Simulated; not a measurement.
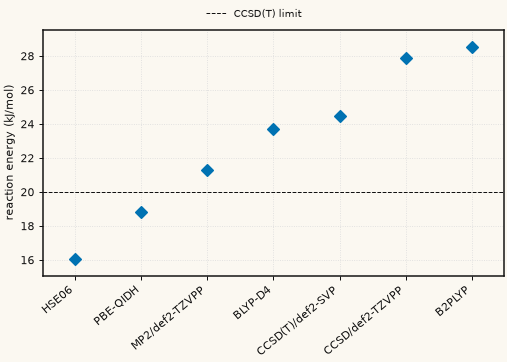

Electronic reaction energy of GeSiH₆O (O[SiH2][GeH3]) + H₂S (S) → GeSiH₆S (S[SiH2][GeH3]) + H₂O (O) (SMILES in brackets) at several levels (functionals in def2-TZVPP unless a basis is named), isolated molecules at PBE0-D4 triple-zeta geometries, minima by their frequencies, no zero-point or thermal terms. The line is frozen-core CCSD(T) at the basis limit (MP2 extrapolated from triple and quadruple zeta, plus CCSD(T) less MP2 in a smaller set). PBE-QIDH and B2PLYP hold a correlation term that converges slowly with the basis, so part of the distance to the limit is basis error. No dispersion term is added to HSE06, PBE-QIDH and B2PLYP. The distance of MP2/def2-TZVPP, CCSD(T)/def2-SVP and CCSD/def2-TZVPP to the limit includes basis error. The limit lies 4.7 kJ/mol from CCSD(T)/def2-TZVPP, so the line itself is uncertain by a part of that.

Question: What range do the values span, the line included?

Answer: From 16.1 kJ/mol (HSE06) to 28.6 kJ/mol (B2PLYP).

Question: What do zero-point energy and temperature add?

Answer: Zero-point change 5.3 kJ/mol; at 298.15 K and 1 bar the CCSD(T) limit plus thermal terms gives an enthalpy of reaction of 26.2 and a free energy of 27.2 kJ/mol (harmonic PBE0-D4 modes, ideal gas).

Known limits of this run: no scalar relativity up to krypton; outer-core shells are correlated without core-valence functions, which makes the correlated values less sure.
